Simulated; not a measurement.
```sh
dft run in.yaml --threads 2 --pin off --events-out ev --progress --plain --max-ram 4352MiB
```

```yaml
crystal:
  periodic: [false, false, false]
  atoms:
    - {symbol: B, position_ang: [-0.389217, 1.415660, 0.510634]}
    - {symbol: O, position_ang: [0.608743, 0.602461, 0.178162]}
    - {symbol: Al, position_ang: [1.372583, -3.206248, -1.021565]}
    - {symbol: S, position_ang: [-0.424616, -2.099510, -0.992402]}
    - {symbol: H, position_ang: [-1.544794, 1.101985, 0.365258]}
    - {symbol: H, position_ang: [-0.099906, 2.497576, 0.970899]}
    - {symbol: H, position_ang: [0.317850, -0.279031, -0.196545]}
basis:
  gaussian: {orbitals: "def2-TZVPPD.json"}
total_charge: -1
hamiltonian: {xc: {name: B3LYP}, dispersion: d4}
```

Work out the structure from the coordinates.

The species is AlBH₃OS⁻. Judged by distances it falls into 2 fragments: BH3O, AlS. The point group is C1. Coordination: 1 B trigonal planar; 1 O bent.

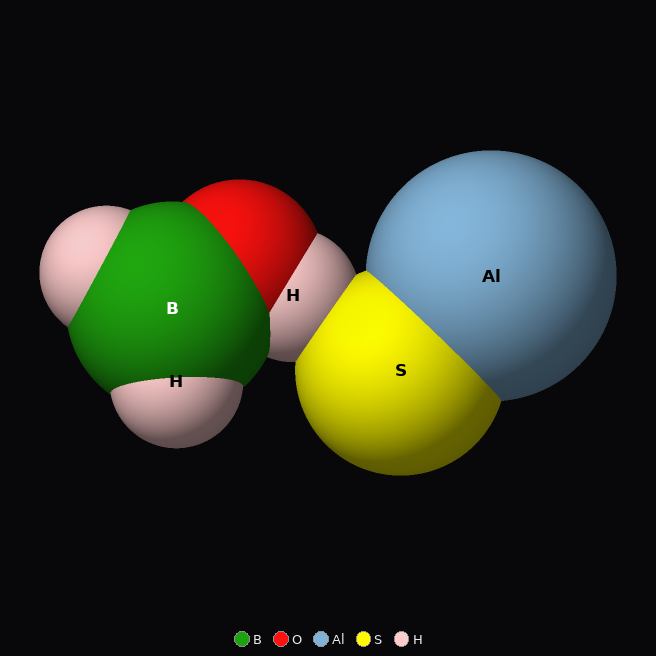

The B3LYP-D4/def2-TZVPPD run behind this (7 atoms in its input) took 3.9 s of wall time on 2 threads of AMD EPYC 7B13. The host was shared, so the time is rough. The program was a development build.
